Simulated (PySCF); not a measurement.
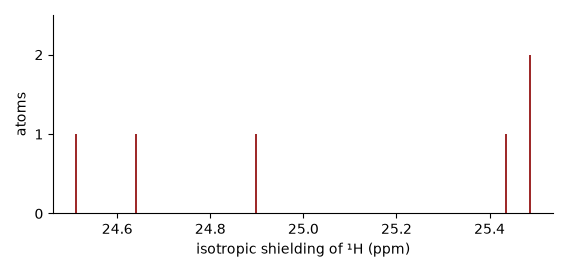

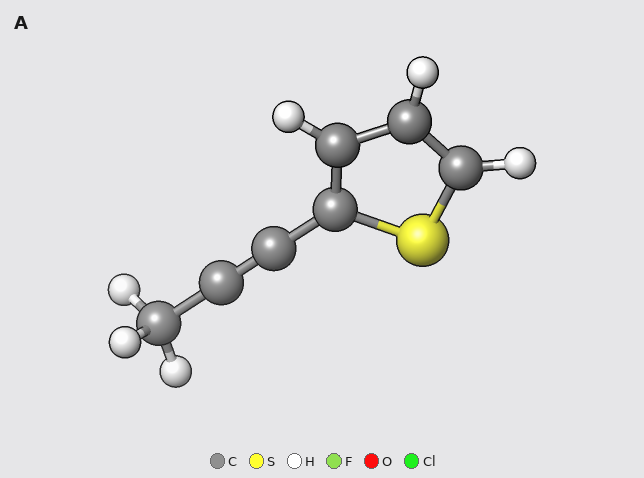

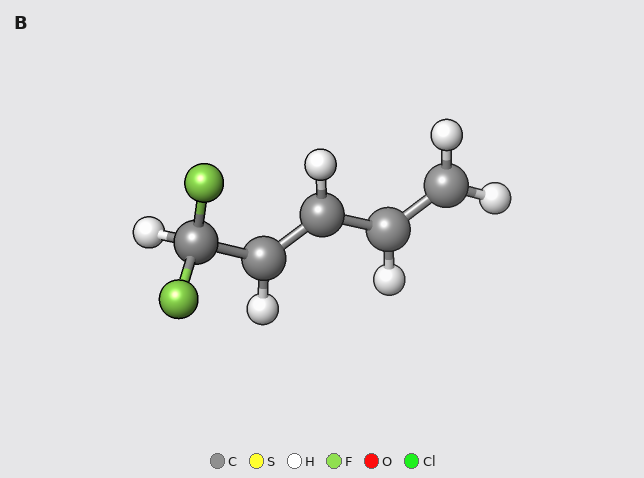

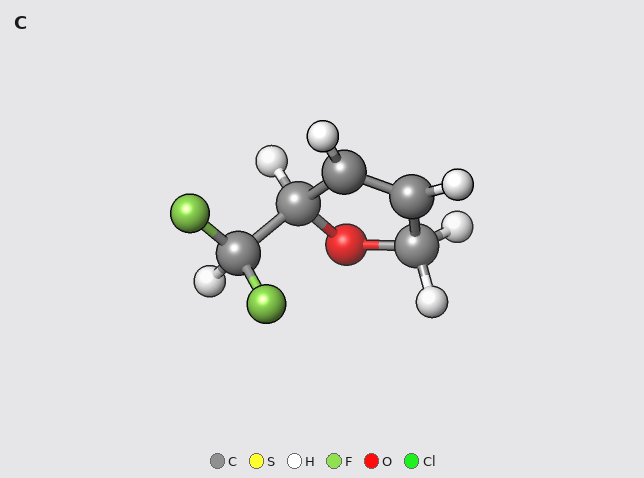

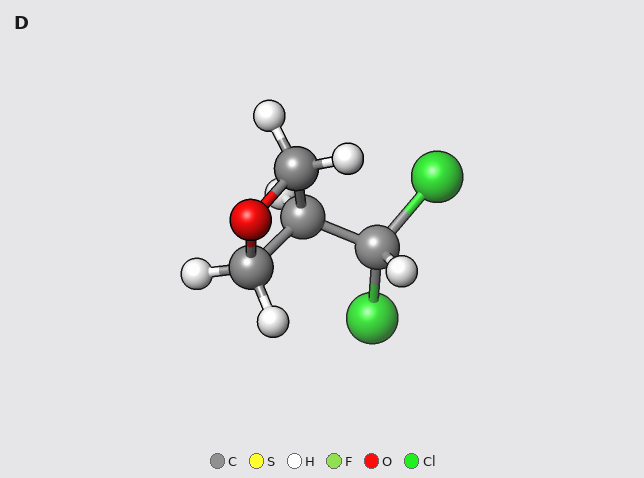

The sticks are computed shieldings of one of the molecules, for one fixed geometry (PBE0-D3(BJ)/def2-SVP) with near-equal lines merged to their mean. Low shielding means a high chemical shift. Method: GIAO PBE0/pcSseg-1 NMR shielding, non-relativistic, IEF-PCM benzene (PySCF 2.14.0).

Question: Which molecule gives this pattern?

Answer: B, `C=C/C=C/C(F)F`. Its 6 H atoms give lines at 24.51, 24.64, 24.90, 25.44, 25.49 (2 atoms) ppm.

Time and hardware: 4 timed runs behind this (PBE0/pcSseg-1 NMR shielding; inputs of 13 to 14 atoms) needed 22 to 63 s of wall time each, on one thread (processor not recorded).
